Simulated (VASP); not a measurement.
**XPS shifts in PtW9**

Aim: how the core levels of PtW9 differ from atom to atom, with and without the screening of the hole.

Calculated with VASP 6.6.1; PBEsol; plane waves and PAW (Pt, W), in the first sound run; inputs show where later runs differ.

### 1. Set-up

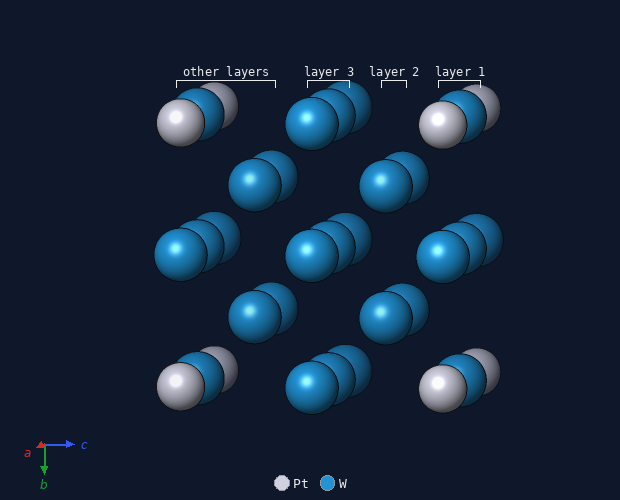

Start, viewed from the side, with the c axis across the page; platinum light grey, tungsten blue. Some periodic images of atoms are drawn too.

The cell holds 20 atoms: 2 Pt and 18 W. Its edges and angles: a = 6.340 Å, b = 6.340 Å, c = 20.340 Å, α = 90.0°, β = 90.0°, γ = 90.0°. It derives from W. Pt replaces host atoms (quarter in the top layer, both faces). Regions: layer 1, 4 atoms (3 W and 1 Pt); layer 2, 4 atoms (4 W); layer 3, 4 atoms (4 W); other layers, 8 atoms (7 W and 1 Pt). Vacuum lies along c.

### 2. Relaxation

The free atoms are relaxed first inside the given cell, which is kept (ISIF = 0), since local probes depend on the positions.

INCAR reads:

```
SYSTEM = PtW9
PREC = Normal
ENCUT = 330
EDIFF = 1E-05
NELM = 100
ISMEAR = 0
SIGMA = 0.1
LREAL = Auto
ALGO = Fast
GGA = PS
NBANDS = 84
LASPH = .TRUE.
LWAVE = .FALSE.
LCHARG = .FALSE.
NCORE = 8
IBRION = 2
NSW = 50
ISIF = 0
EDIFFG = -0.05
```

POSCAR reads:

```
PtW9
1.0
    6.3400000000      0.0000000000      0.0000000000
    0.0000000000      6.3400000000      0.0000000000
    0.0000000000      0.0000000000     20.3400000000
Pt W
2 18
Selective dynamics
Direct
    0.0000000000      0.0000000000      0.6558505410  T T T
    0.0000000000      0.0000000000      0.3441494590  T T T
    0.5000000000      0.0000000000      0.6558505410  T T T
    0.0000000000      0.5000000000      0.6558505410  T T T
    0.5000000000      0.5000000000      0.6558505410  T T T
    0.2500000000      0.2500000000      0.5779252700  T T T
    0.7500000000      0.2500000000      0.5779252700  T T T
    0.2500000000      0.7500000000      0.5779252700  T T T
    0.7500000000      0.7500000000      0.5779252700  T T T
    0.0000000000      0.0000000000      0.5000000000  F F F
    0.5000000000      0.0000000000      0.5000000000  F F F
    0.0000000000      0.5000000000      0.5000000000  F F F
    0.5000000000      0.5000000000      0.5000000000  F F F
    0.2500000000      0.2500000000      0.4220747300  T T T
    0.7500000000      0.2500000000      0.4220747300  T T T
    0.2500000000      0.7500000000      0.4220747300  T T T
    0.7500000000      0.7500000000      0.4220747300  T T T
    0.5000000000      0.0000000000      0.3441494590  T T T
    0.0000000000      0.5000000000      0.3441494590  T T T
    0.5000000000      0.5000000000      0.3441494590  T T T
```

KPOINTS reads:

```
Automatic mesh
0
Gamma
3 3 1
0 0 0
```

The projector-augmented-wave data sets are Pt and W (PBE family, release 64).

Started as:

```
$ mpirun -np 8 vasp_std
```

Output:

```text
[banner, memory and clock lines left out]
running    8 mpi-ranks, on    1 nodes
 distrk:  each k-point on    8 cores,    1 groups
 distr:  one band on    8 cores,    1 groups

 POSCAR found type information on POSCAR PtW
 POSCAR found :  2 types and      20 ions
|                                                                             |
|           W    W    AA    RRRRR   N    N  II  N    N   GGGG   !!!           |
|           W    W   A  A   R    R  NN   N  II  NN   N  G    G  !!!           |
|           W    W  A    A  R    R  N N  N  II  N N  N  G       !!!           |
|           W WW W  AAAAAA  RRRRR   N  N N  II  N  N N  G  GGG   !            |
|           WW  WW  A    A  R   R   N   NN  II  N   NN  G    G                |
|           W    W  A    A  R    R  N    N  II  N    N   GGGG   !!!           |
|                                                                             |
|     For optimal performance we recommend to set                             |
|       NCORE = 2 up to number-of-cores-per-socket                            |
|     NCORE specifies how many cores store one orbital (NPAR=cpu/NCORE).      |
|     This setting can greatly improve the performance of VASP for DFT.       |
|     The default, NCORE=1 might be grossly inefficient on modern             |
|     multi-core architectures or massively parallel machines. Do your        |
|     Unfortunately you need to use the default for GW and RPA                |
|     calculations (for HF NCORE is supported but not extensively tested      |
|     yet).                                                                   |
|                                                                             |

|                                                                             |
|               ----> ADVICE to this user running VASP <----                  |
|                                                                             |
|     You enforced a specific xc type in the INCAR file but a different       |
|     [... a line on the potential file left out ...]
|     I HOPE YOU KNOW WHAT YOU ARE DOING!                                     |
|                                                                             |

 LDA part: xc-table for (Slater+PW92), standard interpolation
 POSCAR, INCAR and KPOINTS ok, starting setup
 FFT: planning ... GRIDC
 FFT: planning ... GRID_SOFT
 FFT: planning ... GRID
 WAVECAR not read
 entering main loop
       N       E                     dE             d eps       ncg     rms          rms(c)
DAV:   1     0.512893156945E+03    0.51289E+03   -0.37954E+04   504   0.855E+02
DAV:   2    -0.182491918269E+03   -0.69539E+03   -0.64692E+03   672   0.222E+02
DAV:   3    -0.257493283539E+03   -0.75001E+02   -0.71242E+02   636   0.713E+01
DAV:   4    -0.263609443467E+03   -0.61162E+01   -0.59465E+01   848   0.171E+01
DAV:   5    -0.263817461637E+03   -0.20802E+00   -0.20418E+00   728   0.345E+00    0.822E+01
RMM:   6    -0.257515313885E+03    0.63021E+01   -0.12097E+02   592   0.210E+01    0.401E+01
RMM:   7    -0.282011728152E+03   -0.24496E+02   -0.20948E+02   653   0.274E+01    0.284E+01
RMM:   8    -0.242121706540E+03    0.39890E+02   -0.73140E+01   557   0.200E+01    0.102E+01
RMM:   9    -0.243304731549E+03   -0.11830E+01   -0.24556E+01   631   0.965E+00    0.490E+00
RMM:  10    -0.243371508935E+03   -0.66777E-01   -0.30344E+00   669   0.349E+00    0.367E+00
RMM:  11    -0.243296712468E+03    0.74796E-01   -0.47818E-01   656   0.128E+00    0.320E+00
RMM:  12    -0.243285704521E+03    0.11008E-01   -0.55000E-01   608   0.136E+00    0.191E+00
RMM:  13    -0.243282912824E+03    0.27917E-02   -0.10814E-01   645   0.706E-01    0.107E+00
RMM:  14    -0.243268407931E+03    0.14505E-01   -0.22578E-02   606   0.323E-01    0.763E-01
RMM:  15    -0.243260883888E+03    0.75240E-02   -0.16031E-02   613   0.239E-01    0.528E-01
RMM:  16    -0.243257658998E+03    0.32249E-02   -0.33759E-02   642   0.279E-01    0.234E-01
RMM:  17    -0.243258237100E+03   -0.57810E-03   -0.36785E-03   646   0.128E-01    0.143E-01
RMM:  18    -0.243259002539E+03   -0.76544E-03   -0.60633E-03   647   0.121E-01    0.115E-01
RMM:  19    -0.243258410042E+03    0.59250E-03   -0.10736E-03   530   0.835E-02    0.471E-02
RMM:  20    -0.243258588866E+03   -0.17882E-03   -0.28582E-03   614   0.809E-02    0.758E-02
RMM:  21    -0.243258363637E+03    0.22523E-03   -0.34648E-04   533   0.507E-02    0.395E-02
RMM:  22    -0.243258404898E+03   -0.41260E-04   -0.52736E-04   612   0.365E-02    0.340E-02
RMM:  23    -0.243258506500E+03   -0.10160E-03   -0.15945E-04   564   0.208E-02    0.335E-02
RMM:  24    -0.243258546372E+03   -0.39872E-04   -0.17001E-05   323   0.115E-02    0.184E-02
RMM:  25    -0.243258679599E+03   -0.13323E-03   -0.11446E-04   542   0.165E-02    0.106E-02
RMM:  26    -0.243258761236E+03   -0.81637E-04   -0.11948E-05   315   0.833E-03    0.130E-02
RMM:  27    -0.243258773130E+03   -0.11894E-04   -0.56723E-06   304   0.680E-03    0.548E-03
RMM:  28    -0.243258791881E+03   -0.18751E-04   -0.51122E-06   302   0.483E-03    0.306E-03
RMM:  29    -0.243258797917E+03   -0.60355E-05   -0.26183E-06   229   0.358E-03
   1 F= -.24325880E+03 E0= -.24318964E+03  d E =-.243259E+03
 curvature:   0.00 expect dE= 0.000E+00 dE for cont linesearch  0.000E+00
 trial: gam= 0.00000 g(F)=  0.297E+01 g(S)=  0.000E+00 ort = 0.000E+00 (trialstep = 0.100E+01)
 search vector abs. value=  0.297E+01
 bond charge predicted
       N       E                     dE             d eps       ncg     rms          rms(c)
DAV:   1    -0.244744465529E+03   -0.14857E+01   -0.40849E+02   504   0.545E+01    0.602E+00
RMM:   2    -0.245106531908E+03   -0.36207E+00   -0.58080E+00   519   0.796E+00    0.630E+00
RMM:   3    -0.245113985384E+03   -0.74535E-02   -0.18424E+00   609   0.318E+00    0.417E+00
RMM:   4    -0.245196530370E+03   -0.82545E-01   -0.79333E-01   576   0.202E+00    0.362E+00
RMM:   5    -0.245107712804E+03    0.88818E-01   -0.35327E-01   534   0.164E+00    0.108E+00
RMM:   6    -0.245111554166E+03   -0.38414E-02   -0.14674E-01   650   0.821E-01    0.543E-01
RMM:   7    -0.245107926040E+03    0.36281E-02   -0.38353E-02   573   0.455E-01    0.348E-01
RMM:   8    -0.245107362440E+03    0.56360E-03   -0.15726E-02   617   0.283E-01    0.203E-01
RMM:   9    -0.245106968847E+03    0.39359E-03   -0.53651E-03   611   0.161E-01    0.938E-02
RMM:  10    -0.245107105711E+03   -0.13686E-03   -0.18735E-03   702   0.772E-02    0.516E-02
RMM:  11    -0.245107133524E+03   -0.27813E-04   -0.35787E-04   629   0.336E-02    0.243E-02
RMM:  12    -0.245107147098E+03   -0.13573E-04   -0.11645E-04   500   0.204E-02    0.136E-02
RMM:  13    -0.245107148950E+03   -0.18528E-05   -0.26598E-05   340   0.114E-02
   2 F= -.24510715E+03 E0= -.24506113E+03  d E =-.184835E+01
[... from here on, the cycles between the ionic steps are left out ...]
   3 F= -.24513372E+03 E0= -.24508703E+03  d E =-.187492E+01
   4 F= -.24547478E+03 E0= -.24543301E+03  d E =-.341059E+00
   5 F= -.24559545E+03 E0= -.24555428E+03  d E =-.461735E+00
   6 F= -.24570738E+03 E0= -.24566903E+03  d E =-.111922E+00
   7 F= -.24573186E+03 E0= -.24569287E+03  d E =-.136401E+00
   8 F= -.24573658E+03 E0= -.24569690E+03  d E =-.472460E-02
   9 F= -.24573823E+03 E0= -.24569875E+03  d E =-.637861E-02
 curvature:  -0.39 expect dE=-0.984E-03 dE for cont linesearch -0.131E-07
 trial: gam= 0.15268 g(F)=  0.253E-02 g(S)=  0.000E+00 ort = 0.242E-04 (trialstep = 0.107E+01)
 search vector abs. value=  0.294E-02
 bond charge predicted
       N       E                     dE             d eps       ncg     rms          rms(c)
DAV:   1    -0.245739791011E+03   -0.15518E-02   -0.42439E-01   512   0.170E+00    0.188E-01
RMM:   2    -0.245739983356E+03   -0.19234E-03   -0.34218E-03   513   0.209E-01    0.103E-01
RMM:   3    -0.245740054375E+03   -0.71019E-04   -0.17552E-03   603   0.944E-02    0.969E-02
RMM:   4    -0.245739987320E+03    0.67055E-04   -0.56042E-04   549   0.558E-02    0.364E-02
RMM:   5    -0.245739985175E+03    0.21455E-05   -0.16288E-04   542   0.304E-02    0.134E-02
RMM:   6    -0.245739986982E+03   -0.18077E-05   -0.35250E-05   361   0.127E-02
  10 F= -.24573999E+03 E0= -.24569997E+03  d E =-.175285E-02
 trial-energy change:   -0.001753  1 .order   -0.001726   -0.002709   -0.000743
 step:   1.4749(harm=  1.4749)  dis= 0.01100  next Energy=  -245.740100 (dE=-0.187E-02)
 reached required accuracy - stopping structural energy minimisation
```

Wall time 79 s (8 MPI ranks of AMD EPYC 7R43, shared host); peak memory 0.8 GiB; 10 min of CPU time.

The logs omit lines about the potential files and the build; timing stands in the text.

From OUTCAR (step 2):

```text
ion  position               nearest neighbor table
   1  0.000  0.000  0.656-   6 2.75   7 2.75   8 2.75   9 2.75   3 3.17   4 3.17   4 3.17   3 3.17
                            10 3.17
   2  0.000  0.000  0.344-  14 2.75  15 2.75  16 2.75  17 2.75  18 3.17  19 3.17  19 3.17  18 3.17
                            10 3.17
   3  0.500  0.000  0.656-   6 2.75   7 2.75   8 2.75   9 2.75   1 3.17   5 3.17   5 3.17   1 3.17
                            11 3.17
   4  0.000  0.500  0.656-   6 2.75   7 2.75   8 2.75   9 2.75   1 3.17   5 3.17   1 3.17   5 3.17
                            12 3.17
   5  0.500  0.500  0.656-   6 2.75   7 2.75   8 2.75   9 2.75   3 3.17   4 3.17   3 3.17   4 3.17
                            13 3.17
   6  0.250  0.250  0.578-  10 2.75  11 2.75  12 2.75  13 2.75   1 2.75   3 2.75   4 2.75   5 2.75
                            14 3.17   8 3.17   7 3.17   8 3.17   7 3.17
   7  0.750  0.250  0.578-  10 2.75  11 2.75  12 2.75  13 2.75   1 2.75   3 2.75   4 2.75   5 2.75
                            15 3.17   9 3.17   6 3.17   9 3.17   6 3.17
   8  0.250  0.750  0.578-  10 2.75  11 2.75  12 2.75  13 2.75   1 2.75   3 2.75   4 2.75   5 2.75
                            16 3.17   9 3.17   6 3.17   6 3.17   9 3.17
   9  0.750  0.750  0.578-  10 2.75  11 2.75  12 2.75  13 2.75   1 2.75   3 2.75   4 2.75   5 2.75
                            17 3.17   8 3.17   7 3.17   7 3.17   8 3.17
  10  0.000  0.000  0.500-   6 2.75   7 2.75   8 2.75   9 2.75  14 2.75  15 2.75  16 2.75  17 2.75
                            11 3.17  12 3.17  12 3.17  11 3.17   1 3.17   2 3.17
  11  0.500  0.000  0.500-   6 2.75   7 2.75   8 2.75   9 2.75  14 2.75  15 2.75  16 2.75  17 2.75
                            10 3.17  13 3.17  13 3.17  10 3.17   3 3.17  18 3.17
  12  0.000  0.500  0.500-   6 2.75   7 2.75   8 2.75   9 2.75  14 2.75  15 2.75  16 2.75  17 2.75
                            10 3.17  13 3.17  10 3.17  13 3.17   4 3.17  19 3.17
  13  0.500  0.500  0.500-   6 2.75   7 2.75   8 2.75   9 2.75  14 2.75  15 2.75  16 2.75  17 2.75
                            11 3.17  12 3.17  11 3.17  12 3.17   5 3.17  20 3.17
  14  0.250  0.250  0.422-  10 2.75  11 2.75  12 2.75  13 2.75   2 2.75  18 2.75  19 2.75  20 2.75
                             6 3.17  16 3.17  15 3.17  16 3.17  15 3.17
  15  0.750  0.250  0.422-  10 2.75  11 2.75  12 2.75  13 2.75   2 2.75  18 2.75  19 2.75  20 2.75
                             7 3.17  17 3.17  14 3.17  17 3.17  14 3.17
  16  0.250  0.750  0.422-  10 2.75  11 2.75  12 2.75  13 2.75   2 2.75  18 2.75  19 2.75  20 2.75
                             8 3.17  17 3.17  14 3.17  14 3.17  17 3.17
  17  0.750  0.750  0.422-  10 2.75  11 2.75  12 2.75  13 2.75   2 2.75  18 2.75  19 2.75  20 2.75
                             9 3.17  16 3.17  15 3.17  15 3.17  16 3.17
  18  0.500  0.000  0.344-  14 2.75  15 2.75  16 2.75  17 2.75   2 3.17  20 3.17  20 3.17   2 3.17
                            11 3.17
  19  0.000  0.500  0.344-  14 2.75  15 2.75  16 2.75  17 2.75   2 3.17  20 3.17   2 3.17  20 3.17
                            12 3.17
  20  0.500  0.500  0.344-  14 2.75  15 2.75  16 2.75  17 2.75  18 3.17  19 3.17  18 3.17  19 3.17
                            13 3.17

  LATTYP: Found a simple tetragonal cell.
 ALAT       =     6.3400000000
 C/A-ratio  =     3.2082018927

 Subroutine GETGRP returns: Found 16 space group operations
 (whereof 16 operations were pure point group operations)

The static configuration has the point symmetry D_4h.

 Found      3 irreducible k-points:

   k-points           NKPTS =      3   k-points in BZ     NKDIM =      3   number of bands    NBANDS=     84

   dimension x,y,z NGX =    28 NGY =   28 NGZ =   90
   dimension x,y,z NGXF=    56 NGYF=   56 NGZF=  180

   ENCUT  =  330.0 eV  24.25 Ry    4.92 a.u.   9.39  9.39 30.13*2*pi/ulx,y,z

   NELECT =     128.0000    total number of electrons

 k-points in reciprocal lattice and weights: Automatic mesh
   0.00000000  0.00000000  0.00000000       0.111
   0.33333333  0.00000000  0.00000000       0.444
   0.33333333  0.33333333  0.00000000       0.444

 average (electrostatic) potential at core
       1 -73.4911       2 -73.4911       3 -44.6664       4 -44.6664       5 -44.7142
       6 -44.7157       7 -44.7157       8 -44.7157       9 -44.7157      10 -44.9523
      11 -45.0121      12 -45.0121      13 -44.6622      14 -44.7157      15 -44.7157
      16 -44.7157      17 -44.7157      18 -44.6664      19 -44.6664      20 -44.7142

 E-fermi :   0.5338

 k-point     1 :       0.0000    0.0000    0.0000
  band No.  band energies     occupation
    ...
     58      -0.2538      2.00000
     59      -0.1147      2.00000
     60       0.3076      1.99862
     61       0.3076      1.99862
     62       0.3402      1.99380
     63       0.8242      0.00004
     64       0.8242      0.00004
     65       0.9231      0.00000
     66       1.0655      0.00000
     67       1.1083      0.00000
    ...

 k-point     2 :       0.3333    0.0000    0.0000
  band No.  band energies     occupation
    ...
     59       0.0721      2.00000
     60       0.0944      2.00000
     61       0.1322      2.00000
     62       0.4116      1.91607
     63       0.5282      1.06286
     64       0.6199      0.22358
     65       0.6646      0.06443
     66       0.7676      0.00095
     67       0.8055      0.00012
     68       0.9892      0.00000
    ...

 k-point     3 :       0.3333    0.3333    0.0000
  band No.  band energies     occupation
    ...
     62       0.0715      2.00000
     63       0.2528      1.99993
     64       0.2731      1.99977
     65       0.3378      1.99444
     66       0.4847      1.51261
     67       0.6196      0.22477
     68       0.7460      0.00269
     69       0.8638      0.00000
     70       1.2013      0.00000
     71       1.2114      0.00000
    ...

  energy-cutoff  :      330.00
  volume of cell :      817.58
      direct lattice vectors                 reciprocal lattice vectors
     6.340000000  0.000000000  0.000000000     0.157728707  0.000000000  0.000000000
     0.000000000  6.340000000  0.000000000     0.000000000  0.157728707  0.000000000
     0.000000000  0.000000000 20.340000000     0.000000000  0.000000000  0.049164208

 POSITION                                       TOTAL-FORCE (eV/Angst)
 -----------------------------------------------------------------------------------
      0.00000      0.00000     13.11709        -0.000000      0.000000     -0.021905
      0.00000      0.00000      7.22291         0.000000      0.000000      0.021905
      3.17000      0.00000     13.10681         0.000000      0.000000      0.011998
      0.00000      3.17000     13.10681         0.000000      0.000000      0.011998
      3.17000      3.17000     13.10139         0.000000      0.000000      0.016735
      1.61027      1.61027     11.74968         0.017578      0.017578      0.004240
      4.72973      1.61027     11.74968        -0.017578      0.017578      0.004240
      1.61027      4.72973     11.74968         0.017578     -0.017578      0.004240
      4.72973      4.72973     11.74968        -0.017578     -0.017578      0.004240
      0.00000      0.00000     10.17000         0.000000      0.000000      0.000000
      3.17000      0.00000     10.17000         0.000000      0.000000      0.000000
      0.00000      3.17000     10.17000         0.000000      0.000000      0.000000
      3.17000      3.17000     10.17000         0.000000      0.000000      0.000000
      1.61027      1.61027      8.59032         0.017578      0.017578     -0.004240
      4.72973      1.61027      8.59032        -0.017578      0.017578     -0.004240
      1.61027      4.72973      8.59032         0.017578     -0.017578     -0.004240
      4.72973      4.72973      8.59032        -0.017578     -0.017578     -0.004240
      3.17000      0.00000      7.23319        -0.000000      0.000000     -0.011998
      0.00000      3.17000      7.23319        -0.000000      0.000000     -0.011998
      3.17000      3.17000      7.23861         0.000000      0.000000     -0.016735
 -----------------------------------------------------------------------------------
    total drift:                                0.000000      0.000000     -0.000000

  FREE ENERGIE OF THE ION-ELECTRON SYSTEM (eV)
  ---------------------------------------------------
  free  energy   TOTEN  =      -245.7399869822 eV

  energy  without entropy=     -245.6599623408  energy(sigma->0) =     -245.69997466

 reached required accuracy - stopping structural energy minimisation
```

CONTCAR:

```
PtW9
   1.00000000000000
     6.3399999999999999    0.0000000000000000    0.0000000000000000
     0.0000000000000000    6.3399999999999999    0.0000000000000000
     0.0000000000000000    0.0000000000000000   20.3399999999999999
  Pt              W
     2    18
Selective dynamics
Direct
     0.0000000000000000    0.0000000000000000    0.6448911614468043   T   T   T
     0.0000000000000000    0.0000000000000000    0.3551088385531957   T   T   T
     0.5000000000000000    0.0000000000000000    0.6443857841475537   T   T   T
     0.0000000000000000    0.5000000000000000    0.6443857841475537   T   T   T
     0.5000000000000000    0.5000000000000000    0.6441192325816691   T   T   T
     0.2539855383173875    0.2539855383173875    0.5776636735786082   T   T   T
     0.7460144616826125    0.2539855383173875    0.5776636735786082   T   T   T
     0.2539855383173875    0.7460144616826125    0.5776636735786082   T   T   T
     0.7460144616826125    0.7460144616826125    0.5776636735786082   T   T   T
     0.0000000000000000    0.0000000000000000    0.5000000000000000   F   F   F
     0.5000000000000000    0.0000000000000000    0.5000000000000000   F   F   F
     0.0000000000000000    0.5000000000000000    0.5000000000000000   F   F   F
     0.5000000000000000    0.5000000000000000    0.5000000000000000   F   F   F
     0.2539855383173875    0.2539855383173875    0.4223363264213918   T   T   T
     0.7460144616826125    0.2539855383173875    0.4223363264213918   T   T   T
     0.2539855383173875    0.7460144616826125    0.4223363264213918   T   T   T
     0.7460144616826125    0.7460144616826125    0.4223363264213918   T   T   T
     0.5000000000000000    0.0000000000000000    0.3556142158524465   T   T   T
     0.0000000000000000    0.5000000000000000    0.3556142158524465   T   T   T
     0.5000000000000000    0.5000000000000000    0.3558807674183309   T   T   T
```

The PAW data sets were made with PBE, which is usual practice but a small mismatch for other functionals. The data set W keeps the semicore shell frozen, which is cheaper and a little less accurate. The run keeps the 16 symmetry operations of its start, so it cannot find a distortion of lower symmetry.

(Part 1 of 3 ends here.)

[Lines on the potential files, build, host, timing and source positions are cut from VASP's logs without a mark.]

[Logs are printed without paths, hosts, clocks, repeated set-up lines and the standing remarks that a program may print on its own settings, such as how far it seeks lower states.]

[Hosts, paths, dates, database ids (printed as entryN), source tags and the programs' standing remarks are cut or masked in the printed files.]
